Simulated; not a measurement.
**A ladder of methods for Si2 (disilicon)**

The species is Si2 (2 atoms), meant as a triplet with charge 0. SMILES: `[Si]=[Si]`. Geometry: relaxed at GFN2-xTB.

```xyz
2

Si    0.0000    0.0000    0.0000
Si    0.0000    0.0000    2.1742
```

Each level gives the energy change with the Si1–Si2 bond stretched from 2.174 to 3.261 Å (eV). The values are calculated.

| level | kind | program | value (eV) | CPU time (all runs) |
| --- | --- | --- | --- | --- |
| UHF/6-31G | Hartree–Fock | unnamed code | 0.76 | 2.7 s |
| UBLYP/6-31G | GGA | unnamed code | 1.22 | 16 s |
| U-r2SCAN/6-31G | meta-GGA | unnamed code | 1.63 | 53 s |
| U-r2SCAN0/6-31G | hybrid meta-GGA | unnamed code | 1.75 | 32 s |
| UCAM-B3LYP/6-31G | range-separated hybrid | unnamed code | 1.59 | 17 s |
| UB2PLYP/6-31G | double hybrid | unnamed code | 1.58 | 15 s |
| RPA@PBE/6-31G | RPA | unnamed code | 0.91 | 19 s |
| UMP2/6-31G | perturbation theory | unnamed code | 1.42 | 5.2 s |

The first shape isn't each level's own minimum. The values span 0.76 to 1.75 eV. Spin contamination of the reference (⟨S²⟩ at least 0.1 too high) touches UHF/6-31G, U-r2SCAN0/6-31G, UB2PLYP/6-31G, UMP2/6-31G. All rows use very small basis sets, so none should be taken for the real molecule's value. In so small a basis fixed costs decide the times, and correlated methods can beat functionals. CPU times are rough (shared hosts).

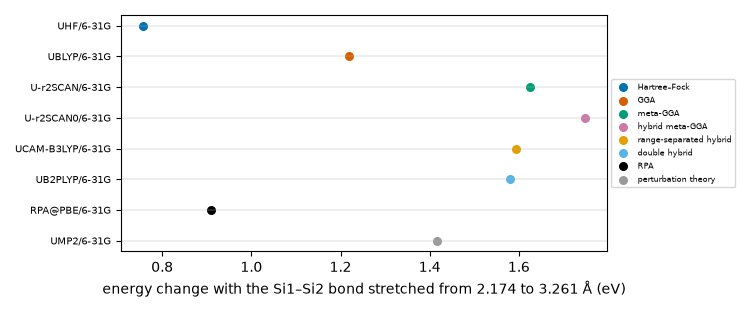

The values of the table, level by level.

Hardware for the timed run behind this: one thread of Arm Neoverse V1. The machine was shared, and the program was a development build.
